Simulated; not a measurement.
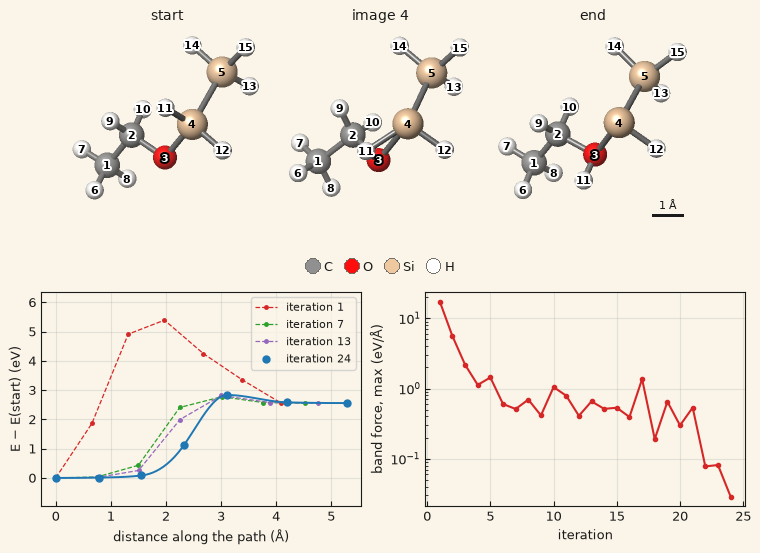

NEB run on C₂H₁₀OSi₂. Images are numbered from 0 (start) to 6 (end). The plot follows the band through its iterations. Style: ball-and-stick. Shown from a free direction.

Computed with RKS LDA/STO-3G. Set-up: 5 movable images; climbing image; force threshold 0.03 eV/Å; iteration limit 60; starting path through a guess of the saddle point.

How did the profile develop, and is the result final?

The result is final at these settings. The band converged in 24 iterations. The largest component of the band force went from 17 to 0.029 eV/Å. The climbing image converged on the top of the path. Its vibrational analysis gives one imaginary mode (696i cm⁻¹), as a transition state must have. The first iteration put the highest image at 5.39 eV. Forward barrier 2.83 eV, backward barrier 0.28 eV, with image 4 at the top; the reaction energy is +2.56 eV.

Limits of the set-up: STO-3G is a minimal basis, so the numbers are rough.

Wall-clock times: LDA/STO-3G vibrational analysis, 2.3 min; LDA/STO-3G path search (15 atoms), 3.9 min. They ran on one thread of Arm Neoverse V2. Each time covers all that its run computed. The hosts were shared, so the times are rough. The program was a development build.
